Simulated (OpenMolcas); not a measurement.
# CH3 (charge −1): excited-state calculation (part 1 of 3)

- system: CH3 (methane, ion(1-)), charge −1
- method: RASPT2/ANO-RCC-VDZP, DKH2 (OpenMolcas 26.06)

The geometry comes from this level: PBE0-D4/def2-TZVPD.

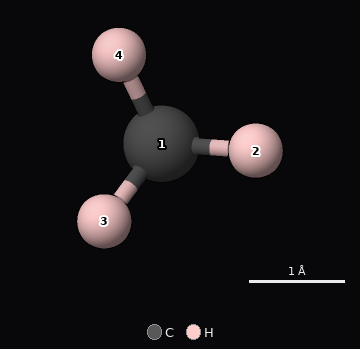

Fig. 1: The input geometry (ball-and-stick view, seen at a tilt; atoms are numbered from 1 in the order of the input).

The input
```
* CH3 RASPT2
&GATEWAY
BasisSet
C.ANO-RCC-VDZP....
C1 -0.146350 -0.155270 0.261210 angstrom
End of Basis
BasisSet
H.ANO-RCC-VDZP....
H2 0.134550 0.900100 0.465250 angstrom
H3 -0.783290 -0.107350 -0.647820 angstrom
H4 0.795090 -0.637480 -0.078660 angstrom
End of Basis
&SEWARD
Relativistic=R02E00
&RASSCF
FileOrb=$CurrDir/step2.RasOrb
Spin=1
Nactel=8 3 3
Inactive=1
Ras1=3
Ras2=2
Ras3=2
CIRoot=2 2 1
OrbListing=Nothing
OrbAppear=Compact
&CASPT2
Multistate=all
NoMultistate
```

Hardware: 1 thread of Arm Neoverse V2, 24 GiB of memory available, shared host.

Launched with:
```bash
export MOLCAS_MEM=1860
pymolcas step12.input > step12.log
```

Log
```
--- Start Module: gateway ---

                                              &GATEWAY

                       available to each process: 1.9 GB of memory, 1 thread

++    Symmetry information:
      ---------------------

                    Character Table for C1

                             E
                    a        1  x, y, xy, Rz, z, xz, Ry, yz, Rx, I
--

++    Basis set information:
      ----------------------

      Basis set label: C.ANO-RCC...3S2P1D.

      Electronic valence basis set:
      ------------------
      Associated Effective Charge   6.000000 au
      Associated Actual Charge      6.000000 au
      Nuclear Model: Point charge

      Shell  nPrim  nBasis  Cartesian Spherical Contaminant
         s      14       3        X
         p       9       2        X
         d       4       1                 X

      Basis set label: H.ANO-RCC...2S1P.

      Electronic valence basis set:
      ------------------
      Associated Effective Charge   1.000000 au
      Associated Actual Charge      1.000000 au
      Nuclear Model: Point charge

      Shell  nPrim  nBasis  Cartesian Spherical Contaminant
         s       8       2        X
         p       4       1        X
--

++    Molecular structure info:
      -------------------------

                    ************************************************
                    **** Cartesian Coordinates / bohr, angstrom ****
                    ************************************************

     Center  Label                x              y              z                     x              y              z
        1      C1              -0.276561      -0.293418       0.493615             -0.146350      -0.155270       0.261210
        2      H2               0.254263       1.700942       0.879195              0.134550       0.900100       0.465250
        3      H3              -1.480204      -0.202862      -1.224202             -0.783290      -0.107350      -0.647820
        4      H4               1.502502      -1.204663      -0.148646              0.795090      -0.637480      -0.078660

                    ***************************************
                    *    InterNuclear Distances / bohr    *
                    ***************************************

               1 C1            2 H2            3 H3            4 H4
    1 C1       0.000000
    2 H2       2.099504        0.000000
    3 H3       2.099489        3.325226        0.000000
    4 H4       2.099508        3.325222        3.325201        0.000000

                    *******************************************
                    *    InterNuclear Distances / angstrom    *
                    *******************************************

               1 C1            2 H2            3 H3            4 H4
    1 C1       0.000000
    2 H2       1.111010        0.000000
    3 H3       1.111002        1.759634        0.000000
    4 H4       1.111012        1.759632        1.759621        0.000000

                    **************************************
                    *    Valence Bond Angles / degree    *
                    **************************************
                          Atom centers                 Phi
                      2 H2       1 C1       3 H3       104.73
                      2 H2       1 C1       4 H4       104.73
                      3 H3       1 C1       4 H4       104.73
--

            Nuclear Potential Energy              9.47566522 au

--- Stop Module: gateway /rc=_RC_ALL_IS_WELL_ ---

--- Start Module: seward ---

                                              &SEWARD

                       available to each process: 1.9 GB of memory, 1 thread

               SEWARD will generate:
                  Multipole Moment integrals up to order  2
                  Kinetic Energy integrals
                  Nuclear Attraction integrals (point charge)
                  One-Electron Hamiltonian integrals
                  Velocity integrals
                  Relativistic Douglas-Kroll-Hess integrals:
                    - Parametrization         : EXP
                    - DKH order of Hamiltonian: 2
                    - DKH order of Properties : 0
                         - multipole moment operators
                         - electric potential operators
                         - contact operators
                  Orbital angular momentum around ( -0.2024  -0.2147   0.3612 )
                  Velocity quadrupole around ( -0.2024  -0.2147   0.3612 )
                  Atomic mean-field integrals
                  Two-Electron Repulsion integrals

                   Integrals are discarded if absolute value <: 1.00E-14
                   Integral cutoff threshold is set to       <: 1.00E-16

            Nuclear Potential Energy              9.47566522 au

      Basis set specifications :
      Symmetry species         a
      Basis functions           29

--- Stop Module: seward /rc=_RC_ALL_IS_WELL_ ---

--- Start Module: rasscf ---

                                              &RASSCF

                       available to each process: 1.9 GB of memory, 1 thread

      Header of the ONEINT file:
      --------------------------

      OrdInt status: non-squared

      Cartesian coordinates in angstrom:
      -----------------------------------------------------
      No.  Label        X            Y            Z
      -----------------------------------------------------
       1   C1        -0.14635000  -0.15527000   0.26121000
       2   H2         0.13455000   0.90010000   0.46525000
       3   H3        -0.78329000  -0.10735000  -0.64782000
       4   H4         0.79509000  -0.63748000  -0.07866000
      -----------------------------------------------------
      Nuclear repulsion energy =    9.47566522

++    Wave function specifications:
      -----------------------------

      Number of closed shell electrons           2
      Number of electrons in active shells       8
      Max number of holes in RAS1 space          3
      Max nr of electrons in RAS3 space          3
      Number of inactive orbitals                1
      Number of active orbitals                  7
      Number of secondary orbitals              21
      Spin quantum number                      0.0
      State symmetry                             1
--

++    Orbital specifications:
      -----------------------

      Symmetry species                           1
                                                 a
      Frozen orbitals                            0
      Inactive orbitals                          1
      Active orbitals                            7
      RAS1 orbitals                              3
      RAS2 orbitals                              2
      RAS3 orbitals                              2
      Secondary orbitals                        21
      Deleted orbitals                           0
      Number of basis functions                 29
--

++    CI expansion specifications:
      ----------------------------

      Number of CSFs                           377
      Number of spin combinations              497
      Number of determinants                   975
      Number of root(s) required                 2
      Root chosen for geometry opt.              2
      CI roots used                              1     2
      weights                                0.500 0.500
      highest root included in the CI            2
      max. size of the explicit Hamiltonian    200
--

++    Optimization specifications:
      ----------------------------

      RASSCF algorithm: Conventional
      Maximum number of macro iterations       200
      Maximum number of SX iterations          100
      Threshold for RASSCF energy            1.000E-08
      Threshold for max MO rotation          1.000E-01
      Threshold for max BLB element          1.000E-04
      Level shift parameter                  5.000E-01
      Make Quasi-Newton update
--

      The MO-coefficients are taken from the file:
      step2.RasOrb
      Title: RASSCF average (pseudo-natural) orbitals

      Total molecular charge   -1.00

      ************************************************************************************************************************
      *                                            Wave function control section                                             *
      ************************************************************************************************************************

                                         RASSCF iterations: Energy and convergence statistics
                                         ----------------------------------------------------

          iter iter root      energy       change     param      element    value   shift minimum  type update hh:mm:ss
 Nr of preliminary CI iterations:   3
        1   1    6    0   -39.52185024    0.00E+00  -6.58E-04    3  23 1  2.88E-04*  0.19   0.00    SX    NO    0:00:00
        2   1    5    0   -39.52185084   -5.96E-07*  2.46E-04    6  11 1 -1.01E-04*  0.19   0.00    SX    NO    0:00:00
        3   1    5    0   -39.52185092   -7.89E-08*  1.16E-04    6  11 1 -4.50E-05   0.19   0.00    SX    NO    0:00:00
        4   4    5    0   -39.52185155   -6.31E-07* -2.17E-04    2   6 1  2.17E-04*  0.19   0.00    SX    NO    0:00:00
        5   3    5    0   -39.52185168   -1.34E-07* -2.32E-03    2   6 1  2.16E-04*  0.19   2.50    QN   YES    0:00:00
        6   5    6    0   -39.52185258   -8.94E-07* -2.49E-03    2   6 1  2.16E-04*  0.19   1.53    QN   YES    0:00:00
        7   5    6    0   -39.52185335   -7.76E-07* -1.06E-02    2   6 1  2.15E-04*  0.19   2.50    QN   YES    0:00:00
        8   5    6    0   -39.52185644   -3.09E-06* -2.33E-02    6  11 1  3.49E-04*  0.19   2.50    QN   YES    0:00:00
        9   6    7    0   -39.52186273   -6.29E-06* -4.93E-02    6  11 1  5.64E-04*  0.19   2.50    QN   YES    0:00:00
       10   6   10    0   -39.52187498   -1.22E-05* -5.64E-02    1  14 1 -8.25E-04*  0.19   1.81    QN   YES    0:00:00
       11   6   11    0   -39.52188709   -1.21E-05* -1.50E-02    1  14 1 -1.99E-03*  0.19   1.18    QN   YES    0:00:00
       12   5    9    0   -39.52190032   -1.32E-05* -7.53E-03    1  14 1 -2.82E-03*  0.19   1.97    QN   YES    0:00:00
       13   5   10    0   -39.52190840   -8.08E-06* -6.43E-03    1  14 1  1.67E-03*  0.19   0.88    QN   YES    0:00:00
       14   5   10    0   -39.52190917   -7.66E-07* -4.44E-03    1  14 1  8.31E-04*  0.19   1.90    QN   YES    0:00:00
       15   5   11    0   -39.52191017   -1.00E-06* -6.51E-03    1  14 1 -1.82E-03*  0.19   2.50    LS   YES    0:00:00
       16   5   11    0   -39.52191041   -2.45E-07* -1.00E-02    1  14 1 -5.43E-03*  0.19   0.65    QN   YES    0:00:00
       17   5   11    0   -39.52191434   -3.93E-06* -1.44E-02    1  14 1 -6.21E-03*  0.19   2.50    LS   YES    0:00:00
       18   5   12    0   -39.52192213   -7.78E-06* -2.04E-02    1  14 1 -7.18E-03*  0.19   2.50    LS   YES    0:00:00
       19   5   12    0   -39.52193741   -1.53E-05* -5.94E-02    1  14 1 -8.56E-03*  0.19   2.50    QN   YES    0:00:00
       20   5   11    0   -39.52190763    2.98E-05* -5.31E-02    1  14 1 -2.39E-03*  0.19  -0.50    LS   YES    0:00:00
       21   5   12    0   -39.52193235   -2.47E-05* -6.52E-02    1  14 1 -7.17E-03*  0.19   2.50    LS   YES    0:00:00
       22   5   13    0   -39.52200639   -7.40E-05* -9.66E-02    1  14 1 -1.56E-02*  0.19   2.50    QN   YES    0:00:00
       23   5   11    0   -39.52191189    9.45E-05* -7.94E-02    1  14 1 -7.96E-03*  0.19  -0.50    LS   YES    0:00:00
       24   5   13    0   -39.52198151   -6.96E-05* -8.98E-02    1  14 1 -1.35E-02*  0.19   2.50    LS   YES    0:00:00
       25   5   14    0   -39.52213817   -1.57E-04* -1.27E-01*   1  14 1 -2.34E-02*  0.20   2.50    QN   YES    0:00:00
       26   5   13    0   -39.52189951    2.39E-04* -1.00E-01*   1  14 1 -1.70E-02*  0.19  -0.50    LS   YES    0:00:00
       27   4   14    0   -39.52207139   -1.72E-04* -1.09E-01*   1  14 1 -2.28E-02*  0.19   2.50    LS   YES    0:00:00
       28   5   14    0   -39.52236963   -2.98E-04* -1.96E-01*   1  14 1 -3.03E-02*  0.20   2.50    QN   YES    0:00:00
       29   5   13    0   -39.52183916    5.30E-04* -1.37E-01*   1  14 1 -3.12E-02*  0.19  -0.50    LS   YES    0:00:00
       30   4   14    0   -39.52217425   -3.35E-04* -1.37E-01*   1  14 1 -2.97E-02*  0.20   2.50    LS   YES    0:00:00
       31   5   14    0   -39.52263920   -4.65E-04* -2.56E-01*   1  14 1 -3.03E-02*  0.21   2.46    QN   YES    0:00:00
       32   6   17    0   -39.52124661    1.39E-03* -1.06E-01*   1  14 1 -4.85E-02*  0.21   0.13    LS   YES    0:00:00
       33   5   17    0   -39.52232146   -1.07E-03* -7.70E-02    1  14 1 -5.01E-02*  0.21   1.96    LS   YES    0:00:00
       34   5   16    0   -39.52263139   -3.10E-04*  1.30E-01*   1  14 1 -4.15E-02*  0.21   1.56    QN   YES    0:00:00
       35   5   17    0   -39.52192135    7.10E-04* -3.08E-01*   1  14 1 -3.73E-02*  0.20  -0.50    QN   YES    0:00:00
       36   5   16    0   -39.52321828   -1.30E-03*  8.44E-02    1  14 1 -1.62E-02*  0.22   1.14    QN   YES    0:00:00
       37   5   15    0   -39.52353838   -3.20E-04*  6.85E-02    1  14 1 -1.24E-02*  0.22   1.39    QN   YES    0:00:00
       38   5   13    0   -39.52363624   -9.79E-05*  3.20E-02    4  11 1  1.07E-03*  0.22   0.86    QN   YES    0:00:00
       39   5   13    0   -39.52365969   -2.35E-05*  1.44E-02    1  14 1  4.29E-03*  0.22   1.23    QN   YES    0:00:00
       40   5   12    0   -39.52366724   -7.55E-06*  6.04E-03    4  11 1 -2.63E-04*  0.22   1.20    QN   YES    0:00:00
       41   5   12    0   -39.52366990   -2.66E-06*  4.14E-03    1  14 1 -3.17E-04*  0.22   1.70    LS   YES    0:00:00
       42   5   11    0   -39.52367053   -6.30E-07* -2.01E-03    1  14 1 -5.79E-04*  0.22   1.14    QN   YES    0:00:00
       43   5   11    0   -39.52367122   -6.88E-07* -2.17E-03    2   7 1 -1.92E-04*  0.22   2.09    LS   YES    0:00:00
       44   5   11    0   -39.52367147   -2.54E-07* -2.23E-03    1  14 1  2.99E-04*  0.22   0.99    QN   YES    0:00:00
       45   5   11    0   -39.52367165   -1.81E-07* -3.32E-03    2   7 1 -1.96E-04*  0.22   2.50    LS   YES    0:00:00
       46   5   11    0   -39.52367173   -7.88E-08* -3.32E-04    2   7 1 -1.99E-04*  0.22   0.85    QN   YES    0:00:00
       47   4   11    0   -39.52367187   -1.36E-07* -1.38E-03    1  14 1 -2.46E-04*  0.22   2.50    QN   YES    0:00:00
       48   5   12    0   -39.52367242   -5.54E-07* -1.17E-03    1   6 1 -2.59E-04*  0.22   1.38    QN   YES    0:00:00
       49   5   12    0   -39.52367289   -4.67E-07* -3.60E-03    1   6 1 -3.14E-04*  0.22   2.50    QN   YES    0:00:00
       50   5   12    0   -39.52367461   -1.72E-06* -5.27E-03    1  14 1 -1.07E-03*  0.22   2.50    LS   YES    0:00:00
       51   5   13    0   -39.52367521   -5.97E-07* -1.98E-03    1  14 1 -2.64E-03*  0.22   0.76    QN   YES    0:00:00
       52   5   13    0   -39.52367789   -2.68E-06* -1.02E-01*   1  14 1 -3.36E-03*  0.22   2.50    QN   YES    0:00:00
       53   7   20    0   -39.52372248   -4.46E-05*  2.30E-02    1  14 1  1.27E-02*  0.18   0.71    QN   YES    0:00:00
       54   5   17    0   -39.52375785   -3.54E-05* -2.63E-02    1  11 1  1.32E-02*  0.19   0.93    QN   YES    0:00:00
       55   5   17    0   -39.52377800   -2.01E-05* -7.86E-02    1  11 1  7.39E-03*  0.19   2.50    QN   YES    0:00:00
       56   6   21    0   -39.52380830   -3.03E-05* -2.56E-02    1  14 1 -6.86E-03*  0.16   0.75    QN   YES    0:00:00
       57   5   19    0   -39.52382287   -1.46E-05* -2.36E-02    1  11 1  9.29E-03*  0.17   0.90    QN   YES    0:00:00
       58   5   19    0   -39.52381729    5.58E-06* -9.74E-03    1  11 1  4.95E-03*  0.17   0.39    LS   YES    0:00:00
       59   5   19    0   -39.52382635   -9.06E-06* -5.11E-03    1  14 1 -5.26E-03*  0.17   1.46    QN   YES    0:00:00
       60   5   18    0   -39.52383472   -8.37E-06* -8.12E-03    1  11 1  3.67E-03*  0.17   1.38    QN   YES    0:00:00
       61   5   18    0   -39.52383830   -3.58E-06*  2.02E-03    1  11 1  1.34E-03*  0.16   1.00    QN   YES    0:00:00
       62   5   18    0   -39.52383964   -1.35E-06*  1.63E-03    1  11 1  7.89E-04*  0.16   0.93    QN   YES    0:00:00
       63   5   14    0   -39.52384071   -1.07E-06* -4.89E-03    1  14 1 -2.13E-04*  0.16   1.91    QN   YES    0:00:00
       64   5   18    0   -39.52384176   -1.04E-06* -3.50E-03    1  11 1 -2.08E-03*  0.16   0.99    QN   YES    0:00:00
       65   5   18    0   -39.52384278   -1.03E-06* -4.44E-03    1  11 1 -2.08E-03*  0.16   2.50    QN   YES    0:00:00
       66   5   19    0   -39.52384564   -2.86E-06*  8.17E-03    1  11 1 -1.40E-03*  0.16   2.00    QN   YES    0:00:00
       67   5   16    0   -39.52384963   -3.99E-06*  1.64E-02    1  14 1  1.75E-03*  0.16   2.21    QN   YES    0:00:00
       68   5   20    0   -39.52385643   -6.80E-06* -2.10E-02    1  14 1  2.60E-03*  0.16   1.92    QN   YES    0:00:00
       69   5   20    0   -39.52386449   -8.07E-06* -2.74E-02    1  14 1  2.91E-03*  0.16   2.09    QN   YES    0:00:00
       70   5   20    0   -39.52387308   -8.59E-06* -2.02E-02    1  14 1  2.78E-03*  0.16   1.72    QN   YES    0:00:00
       71   5   19    0   -39.52387855   -5.47E-06* -1.06E-02    1  14 1  1.79E-03*  0.16   1.40    QN   YES    0:00:00
       72   5   18    0   -39.52388078   -2.23E-06*  2.31E-03    1  14 1  1.07E-03*  0.16   1.17    QN   YES    0:00:00
       73   5   17    0   -39.52388161   -8.28E-07*  6.63E-04    1  14 1  2.00E-04*  0.16   1.16    QN   YES    0:00:00
       74   4   16    0   -39.52388190   -2.98E-07*  1.02E-03    1  14 1 -1.35E-04*  0.16   1.54    QN   YES    0:00:00
       75   4   16    0   -39.52388209   -1.83E-07*  1.03E-03    1  14 1 -4.08E-04*  0.16   1.60    QN   YES    0:00:00
       76   4   16    0   -39.52388223   -1.48E-07*  2.11E-03    1  14 1 -2.59E-04*  0.16   2.18    QN   YES    0:00:00
       77   5   17    0   -39.52388248   -2.43E-07* -3.20E-03    5   7 1  7.92E-05   0.16   2.36    QN   YES    0:00:00
       78   5   17    0   -39.52388293   -4.51E-07* -6.91E-03    1  14 1  2.73E-04*  0.16   2.50    QN   YES    0:00:00
       79   5   14    0   -39.52388387   -9.39E-07* -1.41E-02    1  14 1  7.93E-04*  0.16   2.50    QN   YES    0:00:00
       80   5   19    0   -39.52388563   -1.76E-06* -1.99E-02    1  14 1  1.13E-03*  0.16   2.50    LS   YES    0:00:00
       81   5   19    0   -39.52388644   -8.08E-07* -6.61E-03    1  14 1  1.71E-03*  0.16   0.93    QN   YES    0:00:00
       82   5   19    0   -39.52388868   -2.25E-06* -4.45E-02    1  14 1  2.09E-03*  0.16   2.50    QN   YES    0:00:00
       83   6   19    0   -39.52389492   -6.24E-06* -1.04E-02    1  14 1 -2.65E-03*  0.16   0.97    QN   YES    0:00:00
       84   5   16    0   -39.52389588   -9.55E-07* -1.50E-02    1  14 1 -5.91E-04*  0.16   2.50    LS   YES    0:00:00
       85   5   17    0   -39.52389556    3.12E-07* -7.01E-03    1  14 1  1.85E-03*  0.16   0.32    LS   YES    0:00:00
       86   5   15    0   -39.52389596   -3.94E-07*  1.69E-03    1  14 1  1.25E-03*  0.16   1.42    QN   YES    0:00:00
       87   5   16    0   -39.52389673   -7.69E-07* -3.71E-03    1  14 1  4.75E-04*  0.16   1.42    QN   YES    0:00:00
       88   5   16    0   -39.52389719   -4.62E-07* -2.10E-03    1  14 1  5.63E-04*  0.16   1.36    QN   YES    0:00:00
       89   4   15    0   -39.52389733   -1.41E-07* -1.53E-03    1  14 1  1.79E-04*  0.16   1.38    QN   YES    0:00:00
       90   4   11    0   -39.52389738   -4.78E-08*  4.66E-04    1  22 1 -4.26E-05   0.16   1.41    QN   YES    0:00:00
```

Time and hardware: the OpenMolcas run behind this (4 atoms in its input) needed 36 s of wall time on one thread of Arm Neoverse V2. The machine was shared with other jobs.
